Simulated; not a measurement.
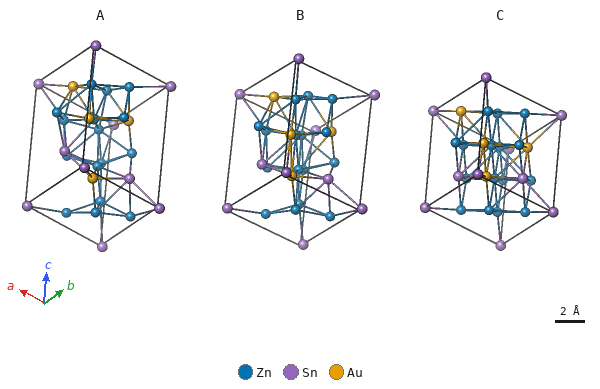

3 geometries from one relaxation of crystalline Zn13Sn3Au4 (a generated structure, set up in P1) (coarse preliminary run), in shuffled order. The picture is a ball-and-stick view of the cell of the calculation, reduced to other axes, seen from a free direction. Lengths and directions refer to the drawn axes.

Case: elements placed on the bcc lattice with unlike neighbours.

The calculation used DFT PBE, scalar-relativistic, plane waves, PAW. (plane-wave cutoff 420 eV; k-point mesh 2 × 2 × 2; occupations gaussian; smearing width 0.1 eV; mesh shifted by (0.5, 0.5, 0.5); no spin polarisation; cell and atoms relaxed; force threshold 0.04 eV/Å; at most 50 steps)

### Order the frames from highest to lowest energy.

C, B, A. They are steps 0, 10, 35, at +195 meV per atom, +22.4 meV per atom relative to the last. The atom that moves furthest relative to the cell is a Sn atom (1.04 Å along [1 3 3]). Largest moves by element: Sn 1.04 Å, Au 0.92 Å, Zn 0.89 Å. The drawn cell changes as follows: a 7.153 → 6.769 Å (−5.4 %), b 7.153 → 6.762 Å (−5.5 %), c 7.153 → 8.941 Å (+25.0 %), α 80.9° → 72.9°, β 80.9° → 75.7°, γ 80.9° → 89.9°; the volume changes by +6.9 %. Near-neighbour distances that change, for instance: Zn–Zn 2.855 → 4.734 Å, Sn–Zn 2.825 → 4.646 Å, Sn–Zn 2.866 → 4.673 Å, Au–Zn 2.785 → 4.426 Å. Bond angles that change, for instance: Zn–Zn–Sn 179.0° → 136.2°, Zn–Zn–Sn 179.8° → 138.3°, Zn–Au–Sn 69.4° → 102.7°. The space group stays P1 (No. 1). Over 30 accepted moves (35 points after the start) the energy falls by 195 meV per atom. Largest force component: 0.97 eV/Å at the start, 0.037 eV/Å at the end. Pressure: 2.09 GPa at the start and 0.09 GPa at the end. The line search rejected the trial steps at points 20, 23, 33 of the run. The SCF was repeated twice at an unchanged geometry on a basis and grid sized afresh for the cell, which shifted the energy by 7.9 meV per atom at most.

Cost: the PBE cell relaxation behind this (20 atoms in its input) needed 2.7 min of wall time on 4 threads of AMD EPYC 9R45 (Zen 5), with a peak memory of 1.5 GiB. The command was `dft run input.yaml --threads 4 --pin off --max-ram 9216MiB --backend cpu --events-out ev --progress --plain --runs-dir out`. The host was shared, and the program was a development build.
